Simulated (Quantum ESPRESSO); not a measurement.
# InGaP2 (invented, CuAu-ordered zincblende type): band edges, effective masses and transport, part 5 of 7

Wanted: the gap, valleys, effective masses and constant-relaxation-time transport of InGaP2 (invented, CuAu-ordered zincblende type).

Quantum ESPRESSO 7.5; DFT PBE, scalar-relativistic, plane waves, GBRV ultrasoft pseudopotentials.

So far, gap on the ground-state mesh (eV): step 2 (a first look on a coarse mesh) 1.20; step 3 (relaxation) 0.801. The relaxed cell has a = 4.032, c = 5.742 Å (conventional setting).

### Step 6. Bands along a path

Eigenvalues along a path through the zone show the dispersion between the points of the mesh.

A path through the symmetry points, for the eye.

File bands.in:

```
 &control
  verbosity = 'high'
    calculation='bands',
    prefix='x',
    outdir='./tmp',
    pseudo_dir='./pseudo',
 /
 &system
  nbnd = 31
    ibrav=0,
    nat=4,
    ntyp=3,
    ecutwfc=45.0,
    ecutrho=270.0,
    occupations='fixed',
 /
 &electrons
  diago_full_acc = .true.
  diago_thr_init = 1.0d-9
    conv_thr=1.0d-12,
    mixing_beta=0.7,
    electron_maxstep=100,
 /
ATOMIC_SPECIES
 Ga     69.7230  Ga.upf
 In    114.8180  In.upf
 P      30.9738  P.upf
CELL_PARAMETERS angstrom
     4.032183604    0.000000000    0.000000000
     0.000000000    4.032183604    0.000000000
     0.000000000    0.000000000    5.741520755
ATOMIC_POSITIONS crystal
 Ga     0.000000000   0.000000000   0.000000000
 In     0.500000000   0.500000000   0.500000000
 P      0.000000000   0.500000000   0.229195085
 P      0.500000000   0.000000000   0.770804915
K_POINTS crystal
 75
   0.000000000  0.000000000  0.000000000 1
   0.000000000  0.062500000  0.000000000 1
   0.000000000  0.125000000  0.000000000 1
   0.000000000  0.187500000  0.000000000 1
   0.000000000  0.250000000  0.000000000 1
   0.000000000  0.312500000  0.000000000 1
   0.000000000  0.375000000  0.000000000 1
   0.000000000  0.437500000  0.000000000 1
      [... 67 more points cut here ...]
```

On the command line:

```sh
OMP_NUM_THREADS=1 mpirun -n 4 pw.x -nk 4 -in bands.in > bands.out
```

The program printed:

```text
[banner, memory and clock lines left out]
Program PWSCF v.7.5

     Atomic positions and unit cell read from directory:
     ./tmp/x.save/

     Message from routine setup:
     using ibrav=0 with symmetry is DISCOURAGED, use correct ibrav instead

     G-vector sticks info

     bravais-lattice index     =            0
     lattice parameter (alat)  =       7.6197  a.u.
     unit-cell volume          =     629.9472 (a.u.)^3
     number of atoms/cell      =            4
     number of atomic types    =            3
     number of electrons       =        42.00
     number of Kohn-Sham states=           31
     kinetic-energy cutoff     =      45.0000  Ry
     charge density cutoff     =     270.0000  Ry
     Exchange-correlation=  SLA  PW   PBX  PBC
                           (   1   4   3   4   0   0   0)

     celldm(1)=   7.619723  celldm(2)=   0.000000  celldm(3)=   0.000000
     celldm(4)=   0.000000  celldm(5)=   0.000000  celldm(6)=   0.000000

     crystal axes: (cart. coord. in units of alat)
               a(1) = (   1.000000   0.000000   0.000000 )
               a(2) = (   0.000000   1.000000   0.000000 )
               a(3) = (   0.000000   0.000000   1.423923 )

     reciprocal axes: (cart. coord. in units 2 pi/alat)
               b(1) = (  1.000000  0.000000  0.000000 )
               b(2) = (  0.000000  1.000000  0.000000 )
               b(3) = (  0.000000  0.000000  0.702285 )

     PseudoPot. # 1 for Ga read from file:
     ./pseudo/Ga.upf
     Pseudo is Ultrasoft + core correction, Zval = 19.0
     Using radial grid of  871 points,  6 beta functions with:
                l(1) =   0
                l(2) =   0
                l(3) =   1
                l(4) =   1
                l(5) =   2
                l(6) =   2
     Q(r) pseudized with  8 coefficients,  rinner =    1.250   1.250   1.250
                                                       1.250   1.250

     PseudoPot. # 2 for In read from file:
     ./pseudo/In.upf
     Pseudo is Ultrasoft + core correction, Zval = 13.0
     Using radial grid of  889 points,  6 beta functions with:
                l(1) =   0
                l(2) =   0
                l(3) =   1
                l(4) =   1
                l(5) =   2
                l(6) =   2
     Q(r) pseudized with  6 coefficients,  rinner =    1.400   1.400   1.400
                                                       1.400   1.400

     PseudoPot. # 3 for P  read from file:
     ./pseudo/P.upf
     Pseudo is Ultrasoft + core correction, Zval =  5.0
     Using radial grid of  903 points,  6 beta functions with:
                l(1) =   0
                l(2) =   0
                l(3) =   1
                l(4) =   1
                l(5) =   2
                l(6) =   2
     Q(r) pseudized with  8 coefficients,  rinner =    1.300   1.300   1.300
                                                       1.300   1.300

     atomic species   valence    mass     pseudopotential
     Ga               19.00    69.72300     Ga( 1.00)
     In               13.00   114.81800     In( 1.00)
     P                 5.00    30.97380     P ( 1.00)

      8 Sym. Ops. (no inversion) found

   Cartesian axes

     site n.     atom                  positions (alat units)
         1        Ga     tau(   1) = (   0.0000000   0.0000000   0.0000000  )
         2        In     tau(   2) = (   0.5000000   0.5000000   0.7119617  )
         3        P      tau(   3) = (   0.0000000   0.5000000   0.3263563  )
         4        P      tau(   4) = (   0.5000000   0.0000000   1.0975672  )

   Crystallographic axes

     site n.     atom                  positions (cryst. coord.)
         1        Ga     tau(   1) = (  0.0000000  0.0000000  0.0000000  )
         2        In     tau(   2) = (  0.5000000  0.5000000  0.5000000  )
         3        P      tau(   3) = (  0.0000000  0.5000000  0.2291951  )
         4        P      tau(   4) = (  0.5000000  0.0000000  0.7708049  )

     number of k points=    75
                       cart. coord. in units 2pi/alat
        k(    1) = (   0.0000000   0.0000000   0.0000000), wk =   0.0266667
        k(    2) = (   0.0000000   0.0625000   0.0000000), wk =   0.0266667
        k(    3) = (   0.0000000   0.1250000   0.0000000), wk =   0.0266667
        k(    4) = (   0.0000000   0.1875000   0.0000000), wk =   0.0266667
        k(    5) = (   0.0000000   0.2500000   0.0000000), wk =   0.0266667
        k(    6) = (   0.0000000   0.3125000   0.0000000), wk =   0.0266667
        [...]

                       cryst. coord.
        k(    1) = (   0.0000000   0.0000000   0.0000000), wk =   0.0266667
        k(    2) = (   0.0000000   0.0625000   0.0000000), wk =   0.0266667
        k(    3) = (   0.0000000   0.1250000   0.0000000), wk =   0.0266667
        k(    4) = (   0.0000000   0.1875000   0.0000000), wk =   0.0266667
        k(    5) = (   0.0000000   0.2500000   0.0000000), wk =   0.0266667
        k(    6) = (   0.0000000   0.3125000   0.0000000), wk =   0.0266667
        [...]

     Dense  grid:    47117 G-vectors     FFT dimensions: (  40,  40,  60)

     Smooth grid:    25699 G-vectors     FFT dimensions: (  36,  36,  48)

     Dynamical RAM for                 wfc:       1.52 MB

     Dynamical RAM for     wfc (w. buffer):       1.52 MB

     Dynamical RAM for           str. fact:       2.16 MB

     Dynamical RAM for           local pot:       0.00 MB

     Dynamical RAM for          nlocal pot:       3.53 MB

     Dynamical RAM for                qrad:       3.96 MB

     Dynamical RAM for          rho,v,vnew:       4.35 MB

     Dynamical RAM for           G-vectors:       2.89 MB

     Dynamical RAM for          h,s,v(r/c):       0.18 MB

     Dynamical RAM for          <psi|beta>:       0.03 MB

     Dynamical RAM for                 psi:       3.04 MB

     Dynamical RAM for                hpsi:       3.04 MB

     Dynamical RAM for                spsi:       3.04 MB

     Dynamical RAM for      wfcinit/wfcrot:       3.06 MB

     Dynamical RAM for           addusdens:      34.33 MB

     The potential is recalculated from file :
     ./tmp/x.save/charge-density

     Starting wfcs are   29 randomized atomic wfcs +    2 random wfcs

     Band Structure Calculation
     Davidson diagonalization with overlap

     Computing kpt #:     1  of    19 on this pool

     Computing kpt #:     2  of    19 on this pool

     Computing kpt #:     3  of    19 on this pool

     Computing kpt #:     4  of    19 on this pool

     Computing kpt #:     5  of    19 on this pool

     Computing kpt #:     6  of    19 on this pool

     Computing kpt #:     7  of    19 on this pool

     Computing kpt #:     8  of    19 on this pool

     Computing kpt #:     9  of    19 on this pool

     Computing kpt #:    10  of    19 on this pool

     Computing kpt #:    11  of    19 on this pool

     Computing kpt #:    12  of    19 on this pool

     Computing kpt #:    13  of    19 on this pool

     Computing kpt #:    14  of    19 on this pool

     Computing kpt #:    15  of    19 on this pool

     Computing kpt #:    16  of    19 on this pool

     Computing kpt #:    17  of    19 on this pool

     Computing kpt #:    18  of    19 on this pool

     Computing kpt #:    19  of    19 on this pool

     ethr =  1.00E-09,  avg # of iterations = 41.0

     End of band structure calculation

          k = 0.0000 0.0000 0.0000 (  3243 PWs)   bands (ev):

   -87.1083 -87.0907 -87.0907  -7.5767  -7.4989  -7.4989  -7.4594  -7.4216
    -7.2379  -7.0892  -7.0892  -7.0210  -6.9945  -4.8215  -2.2783   0.8503
     4.5284   4.5284   6.8529   7.0243   7.0243   7.8254   8.8196   9.0976
    10.9934  10.9934  11.0240  15.3710  16.1838  16.4705  16.7065

          k = 0.0000 0.0625 0.0000 (  3223 PWs)   bands (ev):

   -87.1083 -87.0906 -87.0905  -7.5756  -7.5003  -7.4988  -7.4589  -7.4220
    -7.2356  -7.0925  -7.0891  -7.0201  -6.9953  -4.7906  -2.2728   0.8616
     4.3829   4.5532   6.5892   6.7989   7.0111   8.1722   8.9026   9.2543
    10.9768  11.0219  11.1447  15.5108  16.0489  16.1362  16.5971

          k = 0.0000 0.1250 0.0000 (  3205 PWs)   bands (ev):

   -87.1082 -87.0905 -87.0904  -7.5727  -7.5043  -7.4983  -7.4574  -7.4229
    -7.2296  -7.1022  -7.0888  -7.0173  -6.9978  -4.6988  -2.2622   0.8938
     4.0480   4.6265   5.8748   6.6053   6.9701   8.5747   9.1163   9.7535
    10.9773  11.1066  11.4642  15.5455  15.6016  16.0596  16.1639

          k = 0.0000 0.1875 0.0000 (  3200 PWs)   bands (ev):

   -87.1082 -87.0904 -87.0904  -7.5685  -7.5101  -7.4976  -7.4551  -7.4244
    -7.2212  -7.1159  -7.0887  -7.0131  -7.0018  -4.5486  -2.2629   0.9439
     3.6942   4.7454   5.1298   6.2686   6.8977   8.7848   9.4421  10.4969
    11.0609  11.2449  11.8795  15.0802  15.1956  15.6351  16.0555

     [... levels at further points cut ...]
          k = 0.5000 0.5000 0.3511 (  3232 PWs)   bands (ev):

   -87.1081 -87.0908 -87.0908  -7.5553  -7.5553  -7.4698  -7.4424  -7.4387
    -7.1900  -7.1900  -7.0512  -7.0363  -6.9747  -2.1984  -2.1984   0.4569
     1.6374   3.8054   3.9076   3.9610   3.9610  11.3615  11.4639  11.4639
    11.4686  12.5999  12.5999  13.0809  13.1594  17.1268  18.0745

     XML data file, pseudopotentials, collected wavefunctions
```

It took 32 s on 4 MPI ranks of Arm Neoverse V1, shared host; peak memory 0.09 GiB.

Electronic bands along the path, in eV, zero at the Fermi or highest occupied level of the dense run; v1 is the highest filled band, c1 the lowest empty one:

```csv
point,v4,v3,v2,v1,c1,c2,c3,c4
Γ,-2.50,-0.17,0.00,0.00,0.80,1.79,2.07,3.97
X,-3.17,-2.90,-1.44,-0.81,2.41,3.52,4.88,5.20
M,-2.62,-2.44,-2.44,-2.25,1.71,1.71,1.83,2.20
Γ,-2.50,-0.17,0.00,0.00,0.80,1.79,2.07,3.97
Z,-1.87,-1.87,-1.17,-1.17,2.11,2.21,3.27,3.61
R,-1.40,-1.07,-1.04,-0.71,1.14,1.65,4.36,4.71
A,-3.22,-3.12,-3.06,-3.06,4.34,4.44,4.44,4.44
Z,-1.87,-1.87,-1.17,-1.17,2.11,2.21,3.27,3.61
jump to X,-3.17,-2.90,-1.44,-0.81,2.41,3.52,4.88,5.20
R,-1.40,-1.07,-1.04,-0.71,1.14,1.65,4.36,4.71
jump to M,-2.62,-2.44,-2.44,-2.25,1.71,1.71,1.83,2.20
A,-3.22,-3.12,-3.06,-3.06,4.34,4.44,4.44,4.44
```

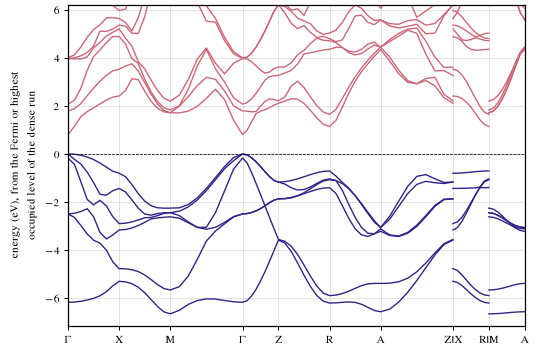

Electronic bands along the path; lines of filled and empty bands in two colours.

On this path the gap is direct, 0.80 eV, with the valence top at Γ and the conduction bottom at Γ.

### Step 7. Locating the extrema

An extremum need not lie on a mesh point. Small steps around each candidate give slope and curvature, and a Newton step moves towards the true extremum.

Edit bands.in of step 6 so:

```diff
@@ -37,11 +37,21 @@
 K_POINTS crystal
- 75
-   0.000000000  0.000000000  0.000000000 1
-   0.000000000  0.062500000  0.000000000 1
-   0.000000000  0.125000000  0.000000000 1
-   0.000000000  0.187500000  0.000000000 1
-   0.000000000  0.250000000  0.000000000 1
-   0.000000000  0.312500000  0.000000000 1
-   0.000000000  0.375000000  0.000000000 1
-   0.000000000  0.437500000  0.000000000 1
-      [... 67 more points cut here ...]
+ 19
+   0.428571429  0.428571429  0.000000000 1
+   0.463685676  0.428571429  0.000000000 1
+   0.428571429  0.463685676  0.000000000 1
+   0.428571429  0.428571429  0.050000000 1
+   0.453400951  0.453400951  0.000000000 1
+   0.453400951  0.403741906  0.000000000 1
+   0.453400951  0.428571429  0.035355339 1
+   0.453400951  0.428571429 -0.035355339 1
+   0.428571429  0.453400951  0.035355339 1
+   0.428571429  0.453400951 -0.035355339 1
+   0.393457181  0.428571429  0.000000000 1
+   0.428571429  0.393457181  0.000000000 1
+   0.428571429  0.428571429 -0.050000000 1
+   0.403741906  0.403741906  0.000000000 1
+   0.403741906  0.453400951  0.000000000 1
+   0.403741906  0.428571429 -0.035355339 1
+   0.403741906  0.428571429  0.035355339 1
+   0.428571429  0.403741906 -0.035355339 1
+   0.428571429  0.403741906  0.035355339 1
```

The program printed:

```text
[banner, memory and clock lines left out]
Program PWSCF v.7.5

     Atomic positions and unit cell read from directory:
     ./tmp/x.save/

     Message from routine setup:
     using ibrav=0 with symmetry is DISCOURAGED, use correct ibrav instead

     G-vector sticks info

     bravais-lattice index     =            0
     lattice parameter (alat)  =       7.6197  a.u.
     unit-cell volume          =     629.9472 (a.u.)^3
     number of atoms/cell      =            4
     number of atomic types    =            3
     number of electrons       =        42.00
     number of Kohn-Sham states=           31
     kinetic-energy cutoff     =      45.0000  Ry
     charge density cutoff     =     270.0000  Ry
     Exchange-correlation=  SLA  PW   PBX  PBC
                           (   1   4   3   4   0   0   0)

     celldm(1)=   7.619723  celldm(2)=   0.000000  celldm(3)=   0.000000
     celldm(4)=   0.000000  celldm(5)=   0.000000  celldm(6)=   0.000000

     crystal axes: (cart. coord. in units of alat)
               a(1) = (   1.000000   0.000000   0.000000 )
               a(2) = (   0.000000   1.000000   0.000000 )
               a(3) = (   0.000000   0.000000   1.423923 )

     reciprocal axes: (cart. coord. in units 2 pi/alat)
               b(1) = (  1.000000  0.000000  0.000000 )
               b(2) = (  0.000000  1.000000  0.000000 )
               b(3) = (  0.000000  0.000000  0.702285 )

     PseudoPot. # 1 for Ga read from file:
     ./pseudo/Ga.upf
     Pseudo is Ultrasoft + core correction, Zval = 19.0
     Using radial grid of  871 points,  6 beta functions with:
                l(1) =   0
                l(2) =   0
                l(3) =   1
                l(4) =   1
                l(5) =   2
                l(6) =   2
     Q(r) pseudized with  8 coefficients,  rinner =    1.250   1.250   1.250
                                                       1.250   1.250

     PseudoPot. # 2 for In read from file:
     ./pseudo/In.upf
     Pseudo is Ultrasoft + core correction, Zval = 13.0
     Using radial grid of  889 points,  6 beta functions with:
                l(1) =   0
                l(2) =   0
                l(3) =   1
                l(4) =   1
                l(5) =   2
                l(6) =   2
     Q(r) pseudized with  6 coefficients,  rinner =    1.400   1.400   1.400
                                                       1.400   1.400

     PseudoPot. # 3 for P  read from file:
     ./pseudo/P.upf
     Pseudo is Ultrasoft + core correction, Zval =  5.0
     Using radial grid of  903 points,  6 beta functions with:
                l(1) =   0
                l(2) =   0
                l(3) =   1
                l(4) =   1
                l(5) =   2
                l(6) =   2
     Q(r) pseudized with  8 coefficients,  rinner =    1.300   1.300   1.300
                                                       1.300   1.300

     atomic species   valence    mass     pseudopotential
     Ga               19.00    69.72300     Ga( 1.00)
     In               13.00   114.81800     In( 1.00)
     P                 5.00    30.97380     P ( 1.00)

      8 Sym. Ops. (no inversion) found

   Cartesian axes

     site n.     atom                  positions (alat units)
         1        Ga     tau(   1) = (   0.0000000   0.0000000   0.0000000  )
         2        In     tau(   2) = (   0.5000000   0.5000000   0.7119617  )
         3        P      tau(   3) = (   0.0000000   0.5000000   0.3263563  )
         4        P      tau(   4) = (   0.5000000   0.0000000   1.0975672  )

   Crystallographic axes

     site n.     atom                  positions (cryst. coord.)
         1        Ga     tau(   1) = (  0.0000000  0.0000000  0.0000000  )
         2        In     tau(   2) = (  0.5000000  0.5000000  0.5000000  )
         3        P      tau(   3) = (  0.0000000  0.5000000  0.2291951  )
         4        P      tau(   4) = (  0.5000000  0.0000000  0.7708049  )

     number of k points=    19
                       cart. coord. in units 2pi/alat
        k(    1) = (   0.4285714   0.4285714   0.0000000), wk =   0.1052632
        k(    2) = (   0.4636857   0.4285714   0.0000000), wk =   0.1052632
        k(    3) = (   0.4285714   0.4636857   0.0000000), wk =   0.1052632
        k(    4) = (   0.4285714   0.4285714   0.0351142), wk =   0.1052632
        k(    5) = (   0.4534010   0.4534010   0.0000000), wk =   0.1052632
        k(    6) = (   0.4534010   0.4037419   0.0000000), wk =   0.1052632
        [...]

                       cryst. coord.
        k(    1) = (   0.4285714   0.4285714   0.0000000), wk =   0.1052632
        k(    2) = (   0.4636857   0.4285714   0.0000000), wk =   0.1052632
        k(    3) = (   0.4285714   0.4636857   0.0000000), wk =   0.1052632
        k(    4) = (   0.4285714   0.4285714   0.0500000), wk =   0.1052632
        k(    5) = (   0.4534010   0.4534010   0.0000000), wk =   0.1052632
        k(    6) = (   0.4534010   0.4037419   0.0000000), wk =   0.1052632
        [...]

     Dense  grid:    47117 G-vectors     FFT dimensions: (  40,  40,  60)

     Smooth grid:    25699 G-vectors     FFT dimensions: (  36,  36,  48)

     Dynamical RAM for                 wfc:       1.52 MB

     Dynamical RAM for     wfc (w. buffer):       1.52 MB

     Dynamical RAM for           str. fact:       2.16 MB

     Dynamical RAM for           local pot:       0.00 MB

     Dynamical RAM for          nlocal pot:       3.53 MB

     Dynamical RAM for                qrad:       3.96 MB

     Dynamical RAM for          rho,v,vnew:       4.35 MB

     Dynamical RAM for           G-vectors:       2.89 MB

     Dynamical RAM for          h,s,v(r/c):       0.18 MB

     Dynamical RAM for          <psi|beta>:       0.03 MB

     Dynamical RAM for                 psi:       3.04 MB

     Dynamical RAM for                hpsi:       3.04 MB

     Dynamical RAM for                spsi:       3.04 MB

     Dynamical RAM for      wfcinit/wfcrot:       3.06 MB

     Dynamical RAM for           addusdens:      34.33 MB

     The potential is recalculated from file :
     ./tmp/x.save/charge-density

     Starting wfcs are   29 randomized atomic wfcs +    2 random wfcs

     Band Structure Calculation
     Davidson diagonalization with overlap

     Computing kpt #:     1  of     5 on this pool

     Computing kpt #:     2  of     5 on this pool

     Computing kpt #:     3  of     5 on this pool

     Computing kpt #:     4  of     5 on this pool

     Computing kpt #:     5  of     5 on this pool

     ethr =  1.00E-09,  avg # of iterations = 38.8

     End of band structure calculation

          k = 0.4286 0.4286 0.0000 (  3230 PWs)   bands (ev):

   -87.1083 -87.0908 -87.0906  -7.5636  -7.5622  -7.4725  -7.4428  -7.4415
    -7.1727  -7.1685  -7.0479  -7.0439  -6.9779  -2.5258  -2.2609   0.5545
     1.5417   4.3289   4.4258   4.6584   4.7904   8.7347   9.0703   9.0860
     9.5409  15.7135  15.7368  16.1326  16.3880  16.4105  17.2479

          k = 0.4637 0.4286 0.0000 (  3234 PWs)   bands (ev):

   -87.1083 -87.0908 -87.0907  -7.5643  -7.5633  -7.4714  -7.4433  -7.4412
    -7.1726  -7.1692  -7.0490  -7.0412  -6.9771  -2.4234  -2.2828   0.4991
     1.4696   4.3669   4.4903   4.6139   4.7733   8.7497   8.9422   8.9990
     9.4252  15.8037  16.1680  16.3356  16.4853  16.6106  17.2242

          k = 0.4286 0.4637 0.0000 (  3234 PWs)   bands (ev):

   -87.1083 -87.0908 -87.0907  -7.5643  -7.5633  -7.4714  -7.4433  -7.4412
    -7.1726  -7.1692  -7.0490  -7.0412  -6.9771  -2.4234  -2.2828   0.4991
     1.4696   4.3669   4.4903   4.6139   4.7733   8.7497   8.9422   8.9990
     9.4252  15.8037  16.1680  16.3356  16.4853  16.6106  17.2242

          k = 0.4286 0.4286 0.0351 (  3233 PWs)   bands (ev):

   -87.1083 -87.0908 -87.0907  -7.5634  -7.5619  -7.4725  -7.4428  -7.4414
    -7.1731  -7.1689  -7.0479  -7.0439  -6.9779  -2.5225  -2.2604   0.5557
     1.5443   4.2443   4.4731   4.6469   4.7845   8.7804   8.9825   9.2076
     9.6123  15.6028  15.7305  15.9746  16.3009  16.5777  17.1816

     [... levels at further points cut ...]
          k = 0.4286 0.4037 0.0248 (  3225 PWs)   bands (ev):

   -87.1083 -87.0907 -87.0906  -7.5628  -7.5607  -7.4737  -7.4423  -7.4417
    -7.1737  -7.1673  -7.0468  -7.0466  -6.9787  -2.6051  -2.2637   0.6139
     1.6163   4.2334   4.4257   4.6760   4.8065   8.7753   9.0956   9.2722
     9.7025  15.3092  15.6096  15.8553  16.1250  16.4203  17.2185

     XML data file, pseudopotentials, collected wavefunctions
```

The job ended after 9.6 s (4 MPI ranks; peak memory 0.09 GiB; 36 s of CPU time).

(Continued in part 6 of 7.)

[Launcher and loader lines and one remark on files are left out of these logs.]

[Logs are printed without paths, hosts, clocks, repeated set-up lines and the standing remarks that a program may print on its own settings, such as how far it seeks lower states.]

[Hosts, paths, dates, database ids (printed as entryN), source tags and the programs' standing remarks are cut or masked in the printed files.]
